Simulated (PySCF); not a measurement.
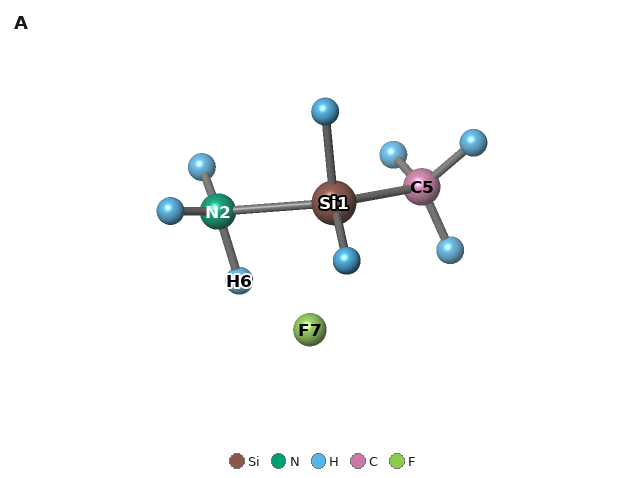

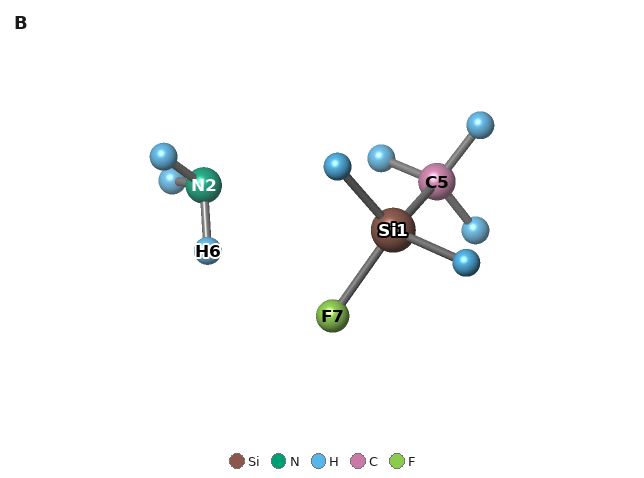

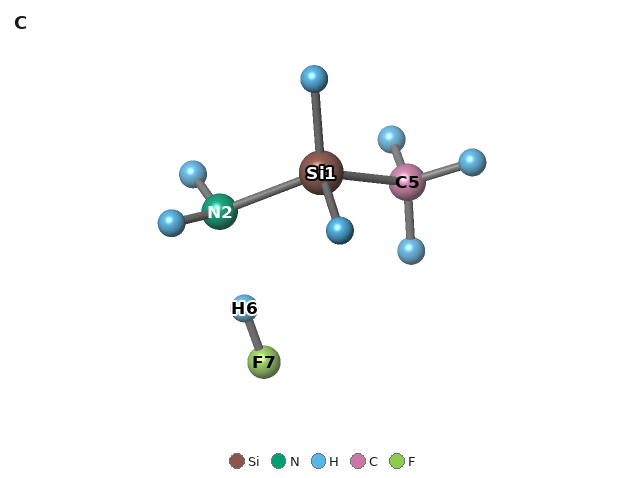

Three stationary points along one reaction path, in mixed order. Sticks follow a distance rule, so a partial bond may show as a full stick or not at all. The species is neutral and a spin singlet. Geometries: PBE0-D4/def2-TZVP; all other levels are single points on them, and energies count from the start as drawn. Program: PySCF 2.14.0. In CBS estimates cores are frozen, and CCSD(T) − MP2 is taken in the smaller basis.

Question: Which panel shows the transition state?

Answer: A.

Question: Which bonds form and which break from C to B?

Answer: Formed: Si1–F7, N2–H6; broken: Si1–N2, H6–F7. At the saddle point Si1···F7 is 2.17 Å, N2···H6 is 1.15 Å, Si1···N2 is 1.87 Å, H6···F7 is 1.29 Å.

Give the electronic barrier and the reaction energy from C to B in kcal/mol (no zero-point energy) with CCSD(T)/CBS (MP2 limit from def2-TZVPP and def2-QZVPP plus CCSD(T) − MP2); PBE-D4/def2-SVP; RHF-CCSD(T) (frozen core)/def2-TZVPP.

```
                                                                    level  barrier  reaction energy
CCSD(T)/CBS (MP2 limit from def2-TZVPP and def2-QZVPP plus CCSD(T) − MP2)     18.7            −13.8
                                                          PBE-D4/def2-SVP     11.7            −11.2
                                     RHF-CCSD(T) (frozen core)/def2-TZVPP     19.2            −14.0
```

Wall-clock times with 12 atoms in the input, where recorded: PBE-D4/def2-SVP (3 runs), 14 to 15 s each; CCSD(T)/def2-TZVPP (3 runs), 26 to 28 min each. They ran on 4 threads of Intel Xeon at 2.5 GHz. Each time covers all that its run computed. The hosts were shared with other jobs.
